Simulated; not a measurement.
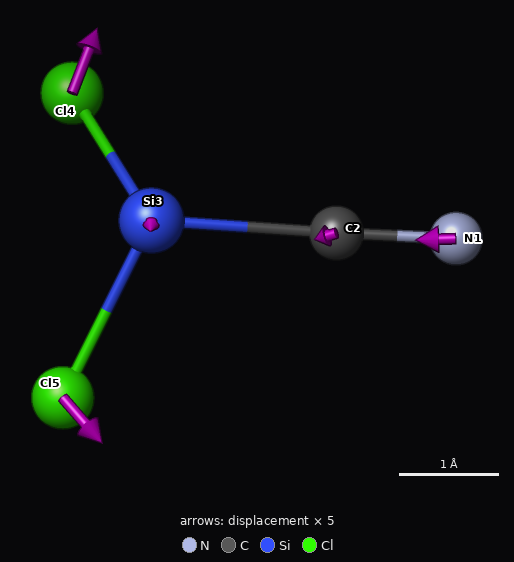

This is a relaxation of SiCNCl2 (multiplicity 2) (coarse preliminary run). The starting structure is drawn; purple arrows show the displacements, 5 times their true length. The two geometries are superimposed by the best rigid fit.

A ball-and-stick model, seen at a tilt.

The start comes from a force field.

These are results of UKS PBE-D4/def2-SVP, not measurements.

Input
```yaml
crystal:
  periodic: [false, false, false]
  atoms:
    - {symbol: N, position_ang: [1.247700, -1.383000, 1.572500]}
    - {symbol: C, position_ang: [0.720800, -0.757500, 0.674100]}
    - {symbol: Si, position_ang: [-0.035500, 0.163100, -0.796500]}
    - {symbol: Cl, position_ang: [-1.918200, -0.277400, -1.011800]}
    - {symbol: Cl, position_ang: [0.035000, 2.181100, -0.479700]}
basis:
  gaussian: {orbitals: def2-SVP}
magnetization: {spin_polarized: true, initial_magnetization: 1}
hamiltonian: {xc: pbe, dispersion: d4}
relax: {f_tol: 0.03, max_steps: 200}
```

Describe the change and its energy.

Answer. The largest move after the best rigid fit is that of Cl4, 0.15 Å. Largest moves by element: Cl 0.15 Å, N 0.08 Å, C 0.05 Å, Si 0.03 Å. Near-neighbour distances that change, for instance: Si3–Cl4 1.945 → 2.067 Å, N1–C2 1.215 → 1.176 Å, C2–Si3 1.893 → 1.854 Å, Si3–Cl5 2.044 → 2.067 Å. Bond angles that change, for instance: Cl4–Si3–Cl5 105.9° → 111.8°, C2–Si3–Cl4 111.3° → 107.4°, C2–Si3–Cl5 110.2° → 107.5°. After 4 geometry steps the energy has fallen by 6.79 kcal/mol. The largest force component goes from 2.9 to 0.024 eV/Å. The run took about 19 core-seconds on a shared host.
